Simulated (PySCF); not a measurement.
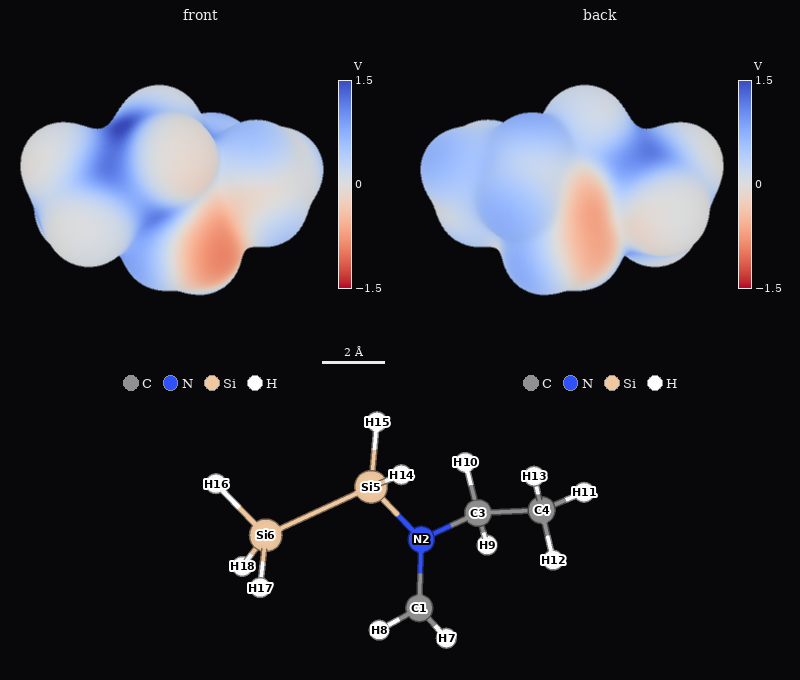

The picture shows: C₃H₁₂NSi₂ (SMILES [CH2]N(CC)[SiH2][SiH3]) (doublet). The molecular electrostatic potential painted on the density surface at 0.002 e/bohr³, seen from the front and from behind; the colour scale runs from red (negative) to blue (positive). The bare structure is drawn below in the same view.

Geometry: GFN2-xTB.

Computed with UKS B3LYP, pcH-1 on C H N Si, non-relativistic, mean-field spin-orbit, GIAO in PySCF 2.14.0, density-fitted response routines.

```yaml
atoms:
  - { symbol: C, position_ang: [0.0737, -0.6569, -1.4351] }
  - { symbol: N, position_ang: [-0.1760, -0.3641, -0.1212] }
  - { symbol: C, position_ang: [-1.4648, -0.7851, 0.3732] }
  - { symbol: C, position_ang: [-2.5752, 0.1799, -0.0338] }
  - { symbol: Si, position_ang: [0.8020, 0.7650, 0.7761] }
  - { symbol: Si, position_ang: [3.0034, 0.3958, 0.2040] }
  - { symbol: H, position_ang: [-0.4770, -1.4522, -1.9003] }
  - { symbol: H, position_ang: [1.0008, -0.3291, -1.8607] }
  - { symbol: H, position_ang: [-1.6863, -1.7827, -0.0218] }
  - { symbol: H, position_ang: [-1.4146, -0.8482, 1.4622] }
  - { symbol: H, position_ang: [-3.5395, -0.1855, 0.3104] }
  - { symbol: H, position_ang: [-2.5981, 0.2758, -1.1168] }
  - { symbol: H, position_ang: [-2.3936, 1.1611, 0.3978] }
  - { symbol: H, position_ang: [0.3879, 2.1675, 0.5313] }
  - { symbol: H, position_ang: [0.3986, 0.5000, 2.1657] }
  - { symbol: H, position_ang: [3.8803, 0.9278, 1.2517] }
  - { symbol: H, position_ang: [3.4190, 1.0568, -1.0388] }
  - { symbol: H, position_ang: [3.3505, -1.0196, 0.0446] }
```

Where is the surface potential most negative and most positive?

Answer. The most negative region (about −0.8 V, or −18 kcal/mol for a unit charge) lies over the π face of C1, the most positive (about +1.4 V, or +32 kcal/mol for a unit charge) over Si5.

Timing: the PySCF run behind this (18 atoms in its input) took 90 s on one thread of Arm Neoverse V1, with a peak memory of 0.97 GiB. The host was shared with other jobs, which can slow a run.
